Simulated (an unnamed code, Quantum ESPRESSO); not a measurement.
# 1T-ZrS2, 2 layers, AA stacking: the gap on the mesh at a withheld member of a series

Method. Quantum ESPRESSO 7.5, PBE, SG15 norm-conserving. Cell and atoms are relaxed under PBE-D3(BJ) (GBRV files) and held. Screened hybrids with norm-conserving files, screening 0.106 per bohr, fixed occupations, a 9×9×1 mesh with exchange on 3×3×1 q points. Levels count from the potential in the middle of the vacuum. The series steps the share of short-range exact exchange (0.25 is HSE06, 0 is PBE).

```tsv
share of short-range exact exchange	gap on the mesh (eV)
0	1.048
0.125	1.483
0.25	1.947
0.3	2.140
```

**Question.** What is the gap on the mesh at 0.4?

**Fit.** The rows at 0.25 and 0.3 give a slope of (2.140 − (1.947))/(0.3 − (0.25)) = 3.86, so a straight line gives 2.526 eV. A parabola through these and the row at 0.125 gives 2.539 eV.

What the calculation gave: 2.538 eV. The line misses by −0.012 and the parabola by +0.001 eV. Both misses are under 5 % of the step from the nearer row.

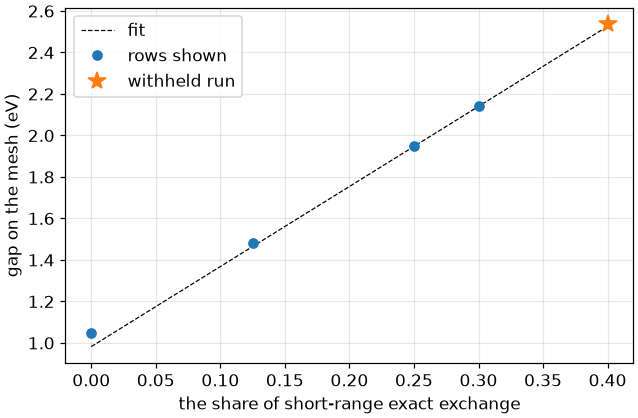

The rows shown, the fit and the withheld run.

Caveats: Gaps are those of the mesh; no spin-orbit coupling; the q mesh was not tested; the geometry stays that of PBE-D3(BJ).

Measured cost of this study's runs, whether or not they are used above (ZrS2, 6 atoms), all on 4 MPI ranks of Arm Neoverse V1, shared host:

| program | run | level | k-mesh | cutoff | runs | wall time |
| --- | --- | --- | --- | --- | --- | --- |
| Quantum ESPRESSO's pw.x | SCF | PBE | 9×9×1 | 60 Ry | 1 | 41 s |
| Quantum ESPRESSO's pp.x | post-processing | PBE | – | – | 1 | 0.81 s |
| Quantum ESPRESSO's pw.x | SCF | screened hybrid | 9×9×1 | 60 Ry | 3 | 4.1 to 7.3 min each |
| Quantum ESPRESSO's pp.x | post-processing | screened hybrid | – | – | 3 | 0.83 to 0.85 s each |
| Quantum ESPRESSO's pw.x | SCF | HSE06 | 9×9×1 | 60 Ry | 1 | 6.8 min |
| Quantum ESPRESSO's pp.x | post-processing | HSE06 | – | – | 1 | 0.85 s |

Each time is that of one step. Some steps read the files of earlier runs, which need not all be listed here.

[Logs are printed without paths, hosts, clocks, repeated set-up lines and the standing remarks that a program may print on its own settings, such as how far it seeks lower states.]
